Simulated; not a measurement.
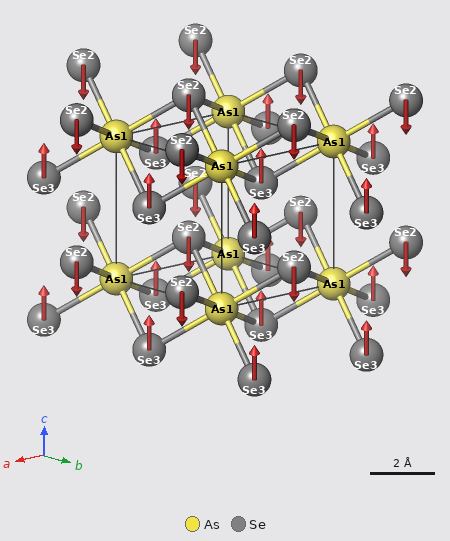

A relaxation of crystalline AsSe$_{2}$ (a generated structure, set up in P-3m1). The starting structure is drawn; red arrows show the displacements (the part carried along by the change of the cell is left out), magnified 3 times.

Style: ball-and-stick. Shown: the cell of the calculation, from a free direction.

Method: DFT PBE, scalar-relativistic, plane waves, PAW. Set-up: plane-wave cutoff 420 eV; k-point mesh 12 × 12 × 10; occupations gaussian; smearing width 0.1 eV; no spin polarisation; cell and atoms relaxed; force threshold 0.01 eV/Å; at most 80 steps.

**Atoms of which element are displaced furthest, and by how much?**

Selenium: up to 0.41 Å, against 0.00 Å for arsenic.

**Describe the change and its energy.**

The largest moves relative to the cell, 0.41 Å, are those of Se2 and Se3. Se2 goes along −c. As stays in place. The volume changes by +12.8 %, with a = b 3.951 → 3.648 Å (−7.7 %), c 4.969 → 6.577 Å (+32.3 %). Some distances before and after: Se2–Se3 3.017 → 4.020 Å, As1–Se2 2.729 → 2.631 Å. Among the angles between lasting bonds that change: As1–Se3–As1 92.8° → 87.8°, Se2–As1–Se2 92.8° → 87.8°, Se2–As1–Se3 87.2° → 92.2°. The space group stays P-3m1 (No. 164). Over 16 accepted moves (20 points after the start) the energy falls by 0.122 eV per cell of the calculation. Largest force component: 0.013 eV/Å at the start, 0.00011 eV/Å at the end. Pressure: −0.14 GPa at the start and 0.01 GPa at the end. The line search rejected the trial steps at points 4, 10 of the run, counted from 0. The SCF was repeated twice at an unchanged geometry on a basis and grid sized afresh for the cell, which shifted the energy by 20.0 meV per cell of the calculation at most.

Time and hardware: the PBE cell relaxation behind this (3 atoms in its input) took 4.9 min on one thread of Arm Neoverse V2, with a peak memory of 0.54 GiB. Launch command: `dft run input.yaml --threads 1 --pin off --max-ram 2560MiB --backend cpu --events-out ev --progress --plain --runs-dir out`. The host was shared, and the program was a development build.
